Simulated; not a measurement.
# Lattice dynamics of KLuSeS (built on the sites of a database entry of KLuS2)

Aim: the phonons of KLuSeS (built on the sites of a database entry of KLuS2) at a cell relaxed beforehand at this level.

Program: an electronic-structure code. Level of theory: DFT PBEsol, scalar-relativistic, plane waves, PAW. Results are calculated unless marked as measured.

The structure was built from a prototype and need not be the compound's stable phase.

### 1. The structure

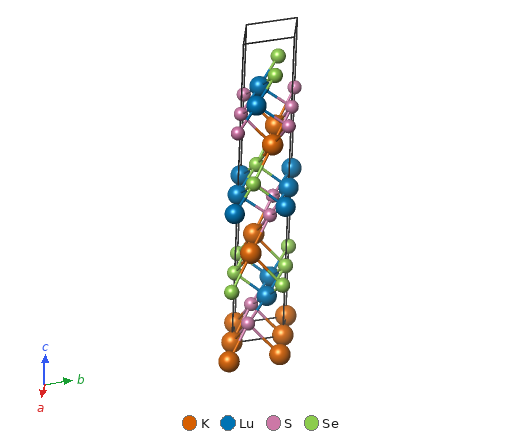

The starting structure, seen slightly off an axis (potassium orange, lutetium blue, sulfur pink, selenium green). 2×1×1 cells are drawn. This picture shows the conventional cell, with its axes. Bonds to atoms that aren't drawn are left out. Some periodic images of atoms are drawn too.

Structure file:

```cif
data_structure
_symmetry_space_group_name_H-M 'P 1'
_symmetry_Int_Tables_number 1
_cell_length_a 7.7448
_cell_length_b 7.7448
_cell_length_c 7.7448
_cell_angle_alpha 29.819
_cell_angle_beta 29.819
_cell_angle_gamma 29.819
_cell_volume 101.72
loop_
_atom_site_label
_atom_site_type_symbol
_atom_site_fract_x
_atom_site_fract_y
_atom_site_fract_z
_atom_site_occupancy
K1 K 0.99768 0.99768 0.99768 1
Lu2 Lu 0.50340 0.50340 0.50340 1
S3 S 0.23341 0.23341 0.23341 1
Se4 Se 0.76551 0.76551 0.76551 1
```

### 2. Linear response at the zone centre

The cell comes from relaxations at this level that are not shown. The zone centre is the only wavevector solved here; it holds the modes that light can see, as far as symmetry allows. The response to a homogeneous field gives the Born charges and the dielectric tensor, and its change with displacement the Raman tensors.

input.yaml

```yaml
crystal:
  lattice:
    - [1.9927081059, 1.1504922374, 7.3950780765]
    - [-1.9927081059, 1.1504922374, 7.3950780765]
    - [0.0, -2.3009794467, 7.3950788587]
  atoms:
    - { symbol: K, position: [-0.0023181358, -0.0023181358, -0.0023181358] }
    - { symbol: Lu, position: [0.5034015697, 0.5034015697, 0.5034015697] }
    - { symbol: S, position: [0.2334061786, 0.2334061786, 0.2334061786] }
    - { symbol: Se, position: [0.7655103874, 0.7655103874, 0.7655103874] }
kpoints:
  mp_grid: { grid: [9, 9, 9] }
hamiltonian:
  xc: pbesol
scf:
  occupations: { method: fixed }
output:
  eigenvalues: true
phonons:
  method: dfpt
  dielectric: true
  rigid_motions: translations
  raman: true
```

On the command line:

```console
dft run input.yaml --threads 8 --pin off --max-ram 14336MiB --backend cpu --events-out ev --progress --plain --runs-dir out
```

Numbers of over 12 decimals in the logs are rounded to 6 here.

What it wrote:

```text
Engine: dft, aarch64-unknown-linux-gnu
Pseudopotentials: kind: paw
Pseudopotential: K, paw, valence charge 9, recommended cutoff 420 eV (normal), K.paw
Pseudopotential: Lu, paw, valence charge 25, recommended cutoff 420 eV (normal), Lu.paw
Pseudopotential: S, paw, valence charge 6, recommended cutoff 420 eV (normal), S.paw
Pseudopotential: Se, paw, valence charge 16, recommended cutoff 420 eV (normal), Se.paw
Functional definition: PBEsol
  exchange = pbesol_x
  correlation = pbesol_c
Crystal: 4 atoms, lattice volume = 101.723 Å³
Basis set: ecut = 420 eV, 1987 PW (Γ), exchange–correlation on 108×108×108 points (8 copies of the dense FFT grid, shifted against one another)
Bands: 34, of which v1, the nominal top of the filled ones, is band 28 counted from 1 (27 counted from 0)
Symmetry: 6 space group operations
k-points: 205 of 729 (irreducible under 2 space group operations, time reversal used)
Non-local potential: K, projectors of the file, l = 0: 3, l = 1: 2, l = 2: 2
Non-local potential: Lu, projectors of the file, l = 0: 3, l = 1: 2, l = 2: 2, l = 3: 3
Non-local potential: S, projectors of the file, l = 0: 2, l = 1: 2, l = 2: 2
Non-local potential: Se, projectors of the file, l = 0: 2, l = 1: 2, l = 2: 3, l = 3: 1
PAW form: soft (Blöchl's): semilocal exchange-correlation on the pseudo side does not see the compensation charge
PAW frozen core: K, regenerated for the run's functional, and the local potential with it (the file was generated under x = pbe(κ = 0.804, μ = 0.219515), c = pbe(β = 0.066725))
PAW frozen core: Lu, regenerated for the run's functional, and the local potential with it (the file was generated under x = pbe(κ = 0.804, μ = 0.219515), c = pbe(β = 0.066725))
PAW frozen core: S, regenerated for the run's functional, and the local potential with it (the file was generated under x = pbe(κ = 0.804, μ = 0.219515), c = pbe(β = 0.066725))
PAW frozen core: Se, regenerated for the run's functional, and the local potential with it (the file was generated under x = pbe(κ = 0.804, μ = 0.219515), c = pbe(β = 0.066725))
PAW one-centre angular grid: K, 110 points (default); XC on 64 Gauss nodes
PAW one-centre angular grid: Lu, 590 points (default); XC on 64 Gauss nodes
PAW one-centre angular grid: S, 110 points (default); XC on 64 Gauss nodes
PAW one-centre angular grid: Se, 590 points (default); XC on 64 Gauss nodes
Initial density: superposition of atomic densities (neutral atoms: chi_scale 0, normalization atom), corrected by the library's trained network
Initial wavefunctions: pseudopotential atomic-orbital guess
Functional: x = pbesol(κ = 0.804, μ = 0.123457), c = pbesol(β = 0.046)
SCF iter   1: F=—  HF=-22443.792613 eV  |F-HF|=—  |Δ(HF+E_count)|=         —  Δρ=4.00e-3  dr2=2.96e-2  ethr=1.77e-3  ⟨swp⟩=5.3  Hψ=26279  notcnv=0  defer=674
preconditioner: auto → Resta (q_TF=auto, 2.470 Å⁻¹)  ε∞=5.6  [insulator: Δε(μ)=1.800 eV  Ē_g=10.259 eV  n_scr=28 (ndim 8)  ℏωp=22.1 eV  f_vac=0.078  ε∞_Penn≈5.6]
SCF iter   2: F=—  HF=-22443.783397 eV  |F-HF|=—  |Δ(HF+E_count)|=   9.22e-3  Δρ=1.76e-3  dr2=5.12e-3  ethr=5.29e-5  ⟨swp⟩=3.1  Hψ=15187  notcnv=0  defer=816
SCF iter   3: F=—  HF=-22443.782557 eV  |F-HF|=—  |Δ(HF+E_count)|=   8.40e-4  Δρ=6.06e-4  dr2=3.49e-4  ethr=9.15e-6  ⟨swp⟩=3.9  Hψ=11470  notcnv=0  defer=816
SCF iter   4: F=—  HF=-22443.782576 eV  |F-HF|=—  |Δ(HF+E_count)|=   1.89e-5  Δρ=3.70e-4  dr2=1.33e-4  ethr=6.23e-7  ⟨swp⟩=3.0  Hψ=16241  notcnv=0  defer=814
SCF iter   5: F=—  HF=-22443.782522 eV  |F-HF|=—  |Δ(HF+E_count)|=   5.42e-5  Δρ=1.07e-4  dr2=2.08e-5  ethr=2.37e-7  ⟨swp⟩=3.0  Hψ=13903  notcnv=0  defer=810
SCF iter   6: F=—  HF=-22443.782532 eV  |F-HF|=—  |Δ(HF+E_count)|=   9.82e-6  Δρ=4.36e-5  dr2=2.43e-6  ethr=3.71e-8  ⟨swp⟩=2.0  Hψ=12391  notcnv=0  defer=661
[...]
k-point 2: bands = [... 24 lower, 5.9927, 6.0893, 7.2714, 7.3008, 10.5939, 11.6637, 12.0208, 12.4295, ... 2 higher]
  k-point 204: bands = [... 24 lower, 5.9524, 6.7650, 7.2251, 7.5840, 10.8623, 11.4520, 11.5776, 12.3980, ... 2 higher]
--- Phonons (Γ-DFPT): 8 representative perturbations + reference, on 205 of 729 k-points (Σ response iterations 30) ---
  k mesh reduced under 2 symmetry operations, with k and −k counted as one. Each operation leaves every solved perturbation unchanged. A smaller set is not considered because the run solves the response to a homogeneous field
  ASR residual: 5.032e-5 → 0.000e0 eV/Å²; symmetrization residual: 2.395e-4 eV/Å²
  ASR residual per site (eV/Å²): 5.03e-5 3.95e-5 2.97e-5 1.08e-5
  Γ frequencies (cm⁻¹): 0.00 0.00 0.00 96.63 96.63 133.12 133.12 155.37 182.30 197.29 197.29 248.31
  ε∞ (high-frequency dielectric tensor):
        6.069052     0.000000     0.000000
        0.000000     6.069052    -0.000000
        0.000000    -0.000000     4.429462
  ε⁰ (static dielectric tensor: ions relaxed, cell fixed):
       14.628576     0.000000    -0.000000
        0.000000    14.628576    -0.000002
       -0.000000    -0.000002     7.891030
  ε⁰ − ε∞ (ionic part):
        8.559525     0.000000    -0.000000
        0.000000     8.559525    -0.000001
       -0.000000    -0.000001     3.461568
  softest optical mode at Γ: 96.63 cm⁻¹; the repairs (sum rule, projections) moved no ω² at Γ by more than (4.97 cm⁻¹)²
  Born effective charges Z* (e; rows j = field, columns β = displacement):
    site 0:
         0.99727    0.00000   -0.00000
         0.00000    0.99727    0.00000
        -0.00000    0.00000    1.80090
    site 1:
         4.26754    0.00000   -0.00000
         0.00000    4.26754   -0.00000
        -0.00000   -0.00000    1.68134
    site 2:
        -2.72089    0.00000   -0.00000
         0.00000   -2.72089    0.00000
         0.00000    0.00000   -1.82090
    site 3:
        -2.54393    0.00000    0.00000
         0.00000   -2.54393    0.00000
         0.00000    0.00000   -1.66134
  Z* charge neutrality: 7.554e-3 e pre-enforcement
  solved inside a basis spanned on kpoints, on 10×10×10 k-points transformed towards the longest dipole: ε∞ is read to err by 2.3e-2, Z* by 2.9e-2 e (field_mesh: kpoints solves on kpoints); Z* is corrected for what the basis lacks
  Raman tensors (in the event stream and the table raman_tensors.tsv): an entry may err by 8.8e0 Å², one of the second-order susceptibility by 1.9e1 pm/V (basis, points and sum rule); their sum over the sites missed zero by 4.563e-4 Å² ahead of its enforcement
  optical modes at Γ without the LO–TO term, one row a degenerate level:
      ω (cm⁻¹)  modes    IR ((D/Å)²/amu)  static Raman (Å⁴/amu)  depolarisation
         96.63      2             0.3127                 0.3000           0.750
        133.12      2             8.6717                11.1210           0.750
        155.37      1             2.7101                 2.3400           0.080
        182.30      1             0.5717                23.8545           0.010
        197.29      2            11.4282                26.2879           0.750
        248.31      1             2.1970                12.6494           0.509
  optical modes at Γ + LO–TO along q̂ = [1.0000, 0.0000, 0.0000]:
      ω (cm⁻¹)  modes    IR ((D/Å)²/amu)  static Raman (Å⁴/amu)  depolarisation
         96.63      1             0.1564                 0.1500           0.750
         97.43      1             0.0127                 0.0410           0.750
        133.12      1             4.3358                 5.5605           0.750
        155.37      1             2.7101                 2.3400           0.080
        155.61      1             0.6451                 8.3831           0.750
        182.30      1             0.5717                23.8545           0.010
        197.29      1             5.7141                13.1440           0.750
        248.31      1             2.1970                12.6494           0.509
[...]
optical modes at Γ + LO–TO along q̂ = [0.0000, 1.0000, 0.0000]:
      ω (cm⁻¹)  modes    IR ((D/Å)²/amu)  static Raman (Å⁴/amu)  depolarisation
[...]
optical modes at Γ + LO–TO along q̂ = [0.0000, 0.0000, 1.0000]:
      ω (cm⁻¹)  modes    IR ((D/Å)²/amu)  static Raman (Å⁴/amu)  depolarisation
[...]
173.31      1             0.3279                17.4057           0.030
        195.64      1             1.1131                 8.4547           0.005
        197.29      1             5.7141                13.1440           0.750
        197.29      1             5.7141                13.1440           0.750
        276.87      1             4.0378                24.4338           0.356
[key lines of the parts left out:]
SCF converged after 12 iterations
Free energy (F): -22443.782516 eV
Fermi energy:    7.851943 eV
```

It took 9.7 min on 8 threads of Arm Neoverse V2, shared host; peak memory 4.3 GiB.

Numbers from this step:

| Property | Result |
| --- | --- |
| gap on the k-mesh | 1.859 eV |
| volume per atom | 25.43 Å³ |
| sum-rule residual before enforcement | 5.03e-5 eV/Å² |
| miss of the charge sum rule | 0.007554 e |
| estimated error of the dielectric tensor | 0.02307 |
| estimated error of the Born charges | 0.02909 e |
| point group | 3m |
| highest optical mode at the zone centre (no LO-TO term) | 248.3 cm⁻¹ |
| lowest optical zone-centre mode | 96.63 cm⁻¹ |
| mean high-frequency dielectric constant | 5.523 |
| largest Born charge (third of the trace) | 3.405 e |
| mean static dielectric constant | 12.38 |
| top of the zone-centre spectrum with the field | 276.9 cm⁻¹ |

Without the LO-TO term. Patterns of degenerate modes are one choice out of their space. The modes at Γ (shares of kinetic energy by element, %):

| mode | frequency (cm⁻¹) | symmetry | K % | Lu % | S % | Se % |
| --- | --- | --- | --- | --- | --- | --- |
| 1 | 0.0 | acoustic | 12 | 54 | 10 | 24 |
| 2 | 0.0 | acoustic | 12 | 54 | 10 | 24 |
| 3 | 0.0 | acoustic | 12 | 54 | 10 | 24 |
| 4 | 96.6 | E | 72 | 26 | 0 | 2 |
| 5 | 96.6 | E | 72 | 26 | 0 | 2 |
| 6 | 133.1 | E | 14 | 16 | 0 | 71 |
| 7 | 133.1 | E | 14 | 16 | 0 | 71 |
| 8 | 155.4 | A1 | 85 | 3 | 1 | 11 |
| 9 | 182.3 | A1 | 3 | 35 | 0 | 62 |
| 10 | 197.3 | E | 2 | 5 | 90 | 3 |
| 11 | 197.3 | E | 2 | 5 | 90 | 3 |
| 12 | 248.3 | A1 | 0 | 8 | 89 | 3 |

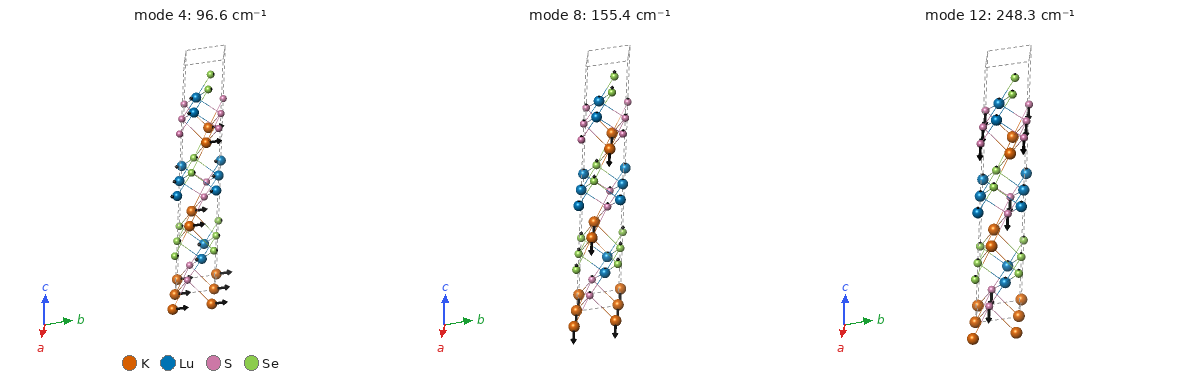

Displacement patterns of modes 4, 8 and 12 at Γ; arrows are exaggerated. Bonds to atoms that aren't drawn are left out. 2×1×1 conventional cells are drawn. Some periodic images of atoms are drawn too.

Optical modes at the zone centre, without and with the macroscopic field of the longitudinal modes; each column is sorted by frequency, so a row need not hold one and the same mode. Modes with and without the field, by row:

| rank among optical modes | no field (cm⁻¹) | q along (1, 0, 0) (cm⁻¹) | q along (0, 0, 1) (cm⁻¹) |
| --- | --- | --- | --- |
| 1 | 96.6 | 96.6 | 96.6 |
| 2 | 96.6 | 97.4 | 96.6 |
| 3 | 133.1 | 133.1 | 133.1 |
| 4 | 133.1 | 155.4 | 133.1 |
| 5 | 155.4 | 155.6 | 173.3 |
| 6 | 182.3 | 182.3 | 195.6 |
| 7 | 197.3 | 197.3 | 197.3 |
| 8 | 197.3 | 248.3 | 197.3 |
| 9 | 248.3 | 259.9 | 276.9 |

Born charge (rows field, columns displacement) (e), principal values of the symmetric part by kind of site:

| atom | atoms with these values | low | middle | high | mean |
| --- | --- | --- | --- | --- | --- |
| K1 | 1 | 1.00 | 1.00 | 1.80 | 1.27 |
| Lu2 | 1 | 1.68 | 4.27 | 4.27 | 3.41 |
| S3 | 1 | -2.72 | -2.72 | -1.82 | -2.42 |
| Se4 | 1 | -2.54 | -2.54 | -1.66 | -2.25 |

In full for S3:

```
-2.72  0.00  0.00
 0.00 -2.72  0.00
 0.00  0.00 -1.82
```

High-frequency dielectric tensor:

```
6.07 0.00 0.00
0.00 6.07 0.00
0.00 0.00 4.43
```

Static dielectric tensor (ions relaxed, fixed cell):

```
14.63  0.00  0.00
 0.00 14.63  0.00
 0.00  0.00  7.89
```

Transverse modes. Lines of the infrared spectrum (strongest = 100):

| position (cm⁻¹) | label | relative intensity |
| --- | --- | --- |
| 97 | E | 2.7 |
| 133 | E | 76 |
| 155 | A1 | 24 |
| 182 | A1 | 5.0 |
| 197 | E | 100 |
| 248 | A1 | 19 |

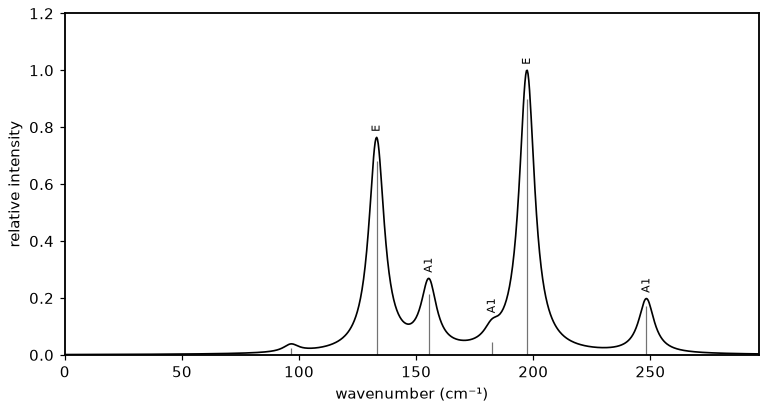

The infrared spectrum, broadened with Lorentzians of width 8 cm⁻¹; bars mark the lines.

Activity x (w_L - w)^4 (n + 1)/w, 532 nm, 300 K; modes without the macroscopic field alone. Lines of the Raman spectrum (strongest = 100):

| position (cm⁻¹) | label | relative intensity |
| --- | --- | --- |
| 97 | E | 3.8 |
| 133 | E | 80 |
| 155 | A1 | 13 |
| 182 | A1 | 100 |
| 197 | E | 97 |
| 248 | A1 | 32 |

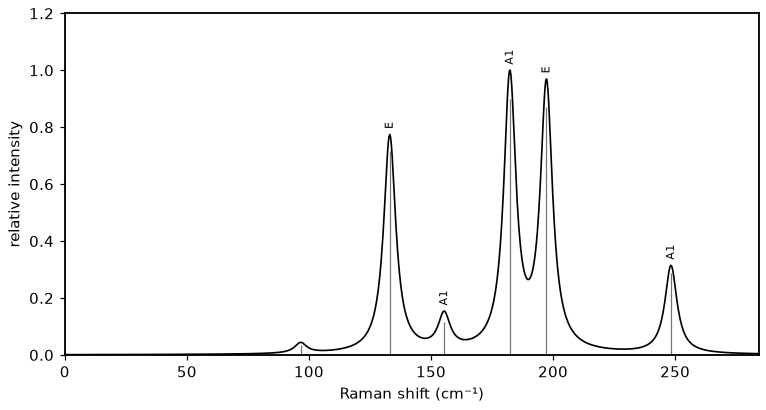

The Raman spectrum, broadened with Lorentzians of width 6 cm⁻¹; bars mark the lines.

Static second-order susceptibility (pm/V), twice the coefficient d of second-harmonic generation. Second order susceptibility, by row:

| field along | xx | yy | zz | yz | xz | xy |
| --- | --- | --- | --- | --- | --- | --- |
| x | 0 | 0 | 0 | 0 | -10.79 | -20.43 |
| y | -20.43 | 20.43 | 0 | -10.79 | 0 | 0 |
| z | -10.79 | -10.79 | 2.66 | 0 | 0 | 0 |

Before it was imposed, the acoustic sum rule was missed by 5.0e-5 eV/Å² and the charge sum rule by 0.0076 e. Small misses are needed for a sound result but don't prove that mesh and cutoff are converged. The lowest optical mode is real, 96.6 cm⁻¹.

### 3. Isotope substitution, element K, natural mass 39.0983 amu

An isotope changes the mass and not the force constants, so no new electronic calculation is needed; the shifts show which modes move this element.

The same force constants with the mass of K changed from 39.098 to 40.962 u (phonopy, no LO-TO term). Both lists are sorted by frequency; levels can cross, so a row need not hold one and the same mode. Modes under 3 cm⁻¹ are left out. Isotope shifts, by row:

| q | rank | natural mass (cm⁻¹) | changed mass (cm⁻¹) |
| --- | --- | --- | --- |
| 0 0 0 | 4 | 96.63 | 95 |
| 0 0 0 | 5 | 96.63 | 95 |
| 0 0 0 | 6 | 133.1 | 132.7 |
| 0 0 0 | 7 | 133.1 | 132.7 |
| 0 0 0 | 8 | 155.4 | 152.3 |
| 0 0 0 | 9 | 182.3 | 182.2 |
| 0 0 0 | 10 | 197.3 | 197.2 |
| 0 0 0 | 11 | 197.3 | 197.2 |
| 0 0 0 | 12 | 248.3 | 248.3 |

A mode of this element alone would shift by -2.30 %. The highest zone-centre frequency without the field goes from 248.3 to 248.3 cm⁻¹ (+0.0 %). The product of the frequency ratios over all optical modes at Γ is 0.940; the product rule, (m/m′)^(3k/2) (M′/M)^(3/2) with k = 1 such atoms and M the mass of the cell, gives 0.941.

### 4. Isotope substitution, element S, natural mass 32.06 amu

The same for S, from 32.06 to 33.97 u.

A mode of this element alone would shift by -2.85 %. The highest zone-centre frequency without the field goes from 248.3 to 242.1 cm⁻¹ (-2.5 %). The product of the frequency ratios over all optical modes at Γ is 0.925; the product rule, (m/m′)^(3k/2) (M′/M)^(3/2) with k = 1 such atoms and M the mass of the cell, gives 0.925.

### 5. Another isotope, element Se, natural mass 78.971 amu

The same for Se, from 78.97 to 81.92 u.

A mode of this element alone would shift by -1.81 %. The highest zone-centre frequency without the field goes from 248.3 to 248.2 cm⁻¹ (-0.0 %). The product of the frequency ratios over all optical modes at Γ is 0.959; the product rule, (m/m′)^(3k/2) (M′/M)^(3/2) with k = 1 such atoms and M the mass of the cell, gives 0.959.

### 6. Summary of results

```yaml
space_group_within_0p01_a: R3m
volume_per_atom: 25.4 Å³
gap_on_the_k_mesh: 1.86 eV
highest_optical_mode_at_the_zone_centre_no_lo_to_term: 248 cm⁻¹
top_of_the_zone_centre_spectrum_with_the_field: 277 cm⁻¹
lowest_optical_zone_centre_mode: 96.6 cm⁻¹
mean_high_frequency_dielectric_constant: 5.52
mean_static_dielectric_constant: 12.4
largest_born_charge_third_of_the_trace: 3.41 e
imaginary_modes_at_gamma_the_only_wavevector_solved: none
```

In words: The structure is stable against zone-centre distortions, since no mode there is imaginary; other wavevectors were not solved, so zone-boundary instabilities are untested. Without the field, the optical modes at Γ span 97 to 248 cm⁻¹. No dispersion was computed. The highest mode in this list at Γ, 248.3 cm⁻¹, is mostly motion of S (89 % of the kinetic energy). With the macroscopic field of the longitudinal modes the top of the zone-centre spectrum lies at 277 cm⁻¹, against 248 cm⁻¹ without it. Lattice motion raises the mean dielectric constant from 5.523 to 12.38. The strongest infrared line is at 197 cm⁻¹. Averaged over orientations, the strongest Raman line at 532 nm and 300 K is at 182 cm⁻¹, among the modes without the field; their longitudinal partners can be Raman active too. The tensors are the static, non-resonant ones, while 532 nm light (2.33 eV) lies above the computed gap. Spin-orbit coupling is left out, which can matter for the heavy elements here. The starting cell was built on a prototype and not taken from a measurement, so the phase need not exist. These are harmonic frequencies at zero temperature: anharmonic shifts, linewidths and thermal expansion are left out.

[Logs are printed without paths, hosts, clocks, repeated set-up lines and the standing remarks that a program may print on its own settings, such as how far it seeks lower states.]

[Hosts, paths, dates, database ids (printed as entryN), source tags and the programs' standing remarks are cut or masked in the printed files.]
